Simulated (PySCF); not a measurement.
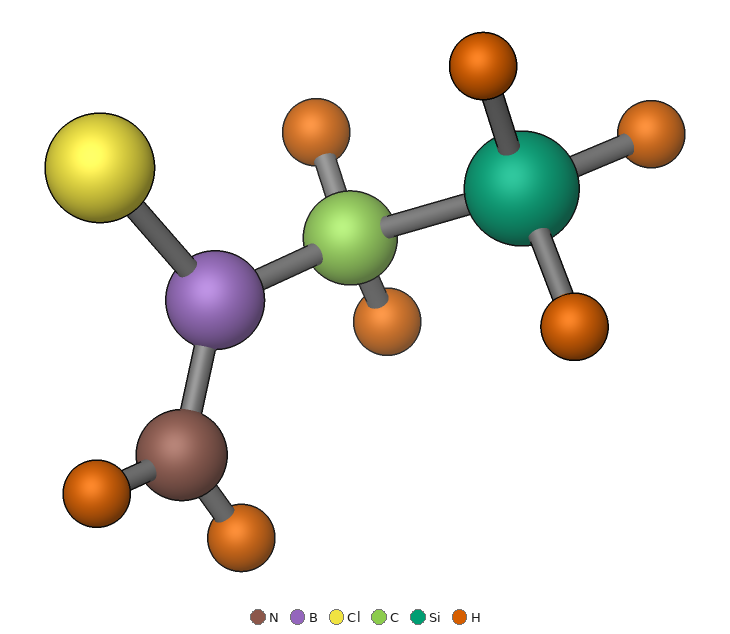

Source: calculation with PySCF.

Rendered structure (ball-and-stick style).

> Give the formula.

CH₇BClNSi, 12 atoms: 1 carbon, 7 hydrogen, 1 boron, 1 chlorine, 1 nitrogen and 1 silicon.

> Count the bonded pairs by element.

3 Si–H, 2 N–H, 2 C–H, 1 B–N, 1 B–Cl, 1 C–B, 1 C–Si.

Cost: the PBE0-D3(BJ)/def2-SVP geometry optimisation behind this (12 atoms in its input) needed 39 s of wall time on one thread of Arm Neoverse V1, with a peak memory of 0.47 GiB. The host was shared with other jobs, which can slow a run.
